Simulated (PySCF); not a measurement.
Run report: SiH4, geometry relaxation

SiH4, computed with RKS PBE0-D4/def2-TZVP, density fitting (PySCF 2.14.0).

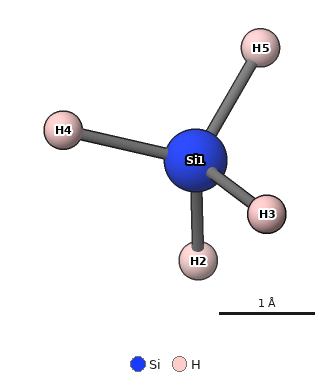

Figure 1. The structure as given in the input (ball-and-stick view, seen at a tilt; atoms are numbered from 1 in the order of the input).

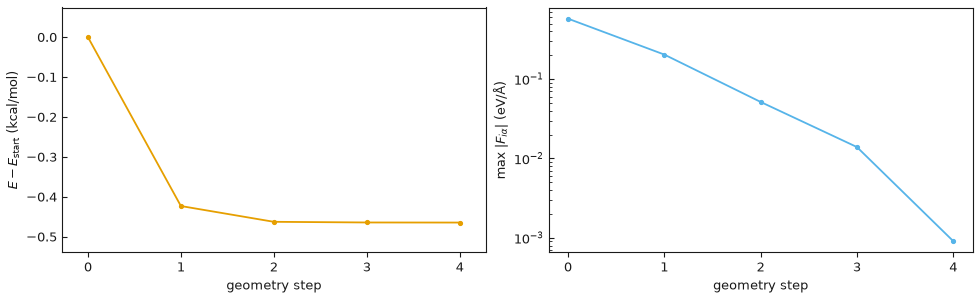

Figure 2. Progress of the relaxation, step by step (the first geometry is step 0 here and step 1 in the log).

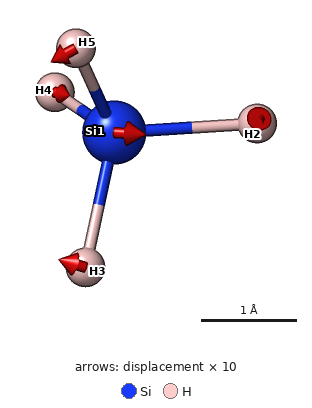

Figure 3. The starting structure with the displacements as red arrows, magnified 10 times (ball-and-stick view, seen at a tilt). The two geometries are laid on each other by the best rigid fit. After 4 geometry steps the energy has fallen by 0.46 kcal/mol. Largest force component: 0.58 eV/Å at the start, 0.00091 eV/Å at the end. The largest moves after the best rigid fit, 0.036 Å, are those of Si1 and H2. Largest moves by element: Si 0.036 Å, H 0.035 Å. Distances before and after: Si1–H2 1.509 → 1.485 Å. Among the angles that change: H2–Si1–H3 106.0° → 109.5°, H3–Si1–H5 111.6° → 109.5°. (Atoms are counted from 1 in the order of the input.)

The input that produced these results follows, with the program's output.

### Input file
```python
import json, numpy as np
from pyscf import gto, scf, dft, mp, cc
EV, BOHR = 27.211386245988, 0.529177210903
mol = gto.M(atom="""
Si 0.956078 -0.670698 -0.664980
H -0.138849 0.276115 -0.237572
H 0.444821 -1.373003 -1.864213
H 1.269804 -1.627243 0.419183
H 2.128922 0.174534 -0.986581
""", basis="def2-tzvp", charge=0, spin=0, max_memory=7225, verbose=0)
def mean_field(mol, dm=None):
    mf = dft.RKS(mol, xc="pbe0").density_fit()
    mf.conv_tol = 1e-9; mf.grids.level = 4
    mf.kernel(dm0=dm)
    if not mf.converged: mf = mf.newton().run(mf.mo_coeff, mf.mo_occ)
    assert mf.converged
    return mf
def d4(mol):
    from pyscf.dispersion.dftd4 import DFTD4Dispersion
    real = gto.M(atom=[(mol.atom_pure_symbol(i), mol.atom_coord(i)) for i in range(5)], unit='B', charge=mol.charge, spin=None, basis='def2-svp', verbose=0)
    r = DFTD4Dispersion(real, xc="pbe0", atm=True).get_dispersion(grad=True); return r["energy"], r["gradient"]
def energy_and_gradient(mol, dm=None):
    mf = mean_field(mol, dm); e, g = d4(mol)
    return mf, (mf.e_tot + e) * EV, (mf.nuc_grad_method().kernel()[:5] + g) * EV / BOHR
out = {}
# rational-function steps on a BFGS-updated Hessian; the first Hessian (eV/A^2) comes from GFN2-xTB
H = np.load("h0.npy"); x = mol.atom_coords(unit="A").ravel(); dm = old = None; trust = 0.2; steps = []
for it in range(90):
    mol.set_geom_(x.reshape(-1, 3), unit="A"); mf, e, g = energy_and_gradient(mol, dm); g = g.ravel(); dm = mf.make_rdm1()
    print(f"relax step {it + 1}: E = {e:.6f} eV, largest force component {abs(g).max():.4f} eV/A", flush=True); steps.append([e, x.reshape(-1, 3).tolist(), (-g).reshape(-1, 3).tolist()])
    if abs(g).max() < 0.008: out['converged'] = True; break
    if old is not None:
        s, z = x - old[0], g - old[1]
        if s @ z > 1e-8: H = H + np.outer(z, z) / (s @ z) - np.outer(H @ s, H @ s) / (s @ H @ s)
        trust = max(0.03, trust / 2) if e > old[2] + 1e-4 else min(0.35, trust * 1.3)
    w, V = np.linalg.eigh(H); w = np.maximum(abs(w), 0.08); f = V.T @ g; M = np.diag(np.append(w, 0.0)); M[-1, :-1] = M[:-1, -1] = f
    dx = V @ (-f / (w - np.linalg.eigvalsh(M)[0])); big = np.linalg.norm(dx.reshape(-1, 3), axis=1).max(); dx *= min(1, trust / big)
    old = (x, g, e); x = x + dx
out.update(energy=e, forces=steps[-1][2], positions=steps[-1][1], steps=steps)
out['s2'] = mf.spin_square()[0]; out['nelec'] = mol.nelec
print(f"Total energy {out['energy']:.6f} eV, <S^2> {out['s2']:.4f}")
json.dump(out, open("out.json", "w"), default=float)
```

Launched with:
```bash
OMP_NUM_THREADS=4 python run.py
```

### The program's output
```
relax step 1: E = -7939.101022 eV, largest force component 0.5781 eV/A
relax step 2: E = -7939.119366 eV, largest force component 0.2039 eV/A
relax step 3: E = -7939.121081 eV, largest force component 0.0516 eV/A
relax step 4: E = -7939.121153 eV, largest force component 0.0139 eV/A
relax step 5: E = -7939.121162 eV, largest force component 0.0009 eV/A
Total energy -7939.121162 eV, <S^2> 0.0000
```

### Trajectory as extended XYZ (Å, eV, eV/Å), 5 frames, from step=1 to step=5
```
5
Properties=species:S:1:pos:R:3:forces:R:3 step=1 energy=-7939.10102
Si    0.9561   -0.6707   -0.6650   -0.5716   0.5781   0.0747
H    -0.1388    0.2761   -0.2376    0.2677  -0.3005   0.0251
H     0.4448   -1.3730   -1.8642    0.1323  -0.1179  -0.0704
H     1.2698   -1.6272    0.4192    0.0324  -0.0528   0.0324
H     2.1289    0.1745   -0.9866    0.1392  -0.1070  -0.0618
5
Properties=species:S:1:pos:R:3:forces:R:3 step=2 energy=-7939.11937
Si    0.9257   -0.6380   -0.6652    0.2039  -0.1748  -0.0830
H    -0.1459    0.2617   -0.1967   -0.1144   0.1124   0.0205
H     0.4829   -1.3811   -1.8750   -0.0322   0.0304   0.0460
H     1.2557   -1.6080    0.4121   -0.0070   0.0188  -0.0197
H     2.1424    0.1451   -1.0093   -0.0502   0.0132   0.0362
5
Properties=species:S:1:pos:R:3:forces:R:3 step=3 energy=-7939.12108
Si    0.9325   -0.6435   -0.6684   -0.0299   0.0044   0.0516
H    -0.1473    0.2531   -0.1775    0.0277  -0.0206  -0.0172
H     0.4643   -1.3693   -1.8750   -0.0035  -0.0017  -0.0157
H     1.2798   -1.6234    0.3928   -0.0030   0.0086  -0.0096
H     2.1316    0.1629   -1.0059    0.0086   0.0093  -0.0091
5
Properties=species:S:1:pos:R:3:forces:R:3 step=4 energy=-7939.12115
Si    0.9324   -0.6445   -0.6664    0.0011   0.0063  -0.0139
H    -0.1455    0.2580   -0.1901   -0.0063   0.0036   0.0060
H     0.4681   -1.3735   -1.8738    0.0027  -0.0015   0.0016
H     1.2713   -1.6186    0.4010    0.0018  -0.0053   0.0059
H     2.1347    0.1585   -1.0047    0.0008  -0.0032   0.0005
5
Properties=species:S:1:pos:R:3:forces:R:3 step=5 energy=-7939.12116
Si    0.9322   -0.6440   -0.6668    0.0005  -0.0001  -0.0009
H    -0.1461    0.2571   -0.1873   -0.0001   0.0001   0.0000
H     0.4679   -1.3728   -1.8742   -0.0001   0.0001   0.0005
H     1.2727   -1.6194    0.3996    0.0000   0.0000   0.0000
H     2.1343    0.1590   -1.0053   -0.0004  -0.0001   0.0004
```

### Key numbers

- outcome: converged
- total energy: −7939.1212 eV
- largest force (length of the vector) at the end: 0.001 eV/Å
- hardware: 4 threads of AMD EPYC, 23 GiB of memory available, shared host
- wall time: 3.3 s (CPU time 11 s)
- peak memory: 0.61 GiB
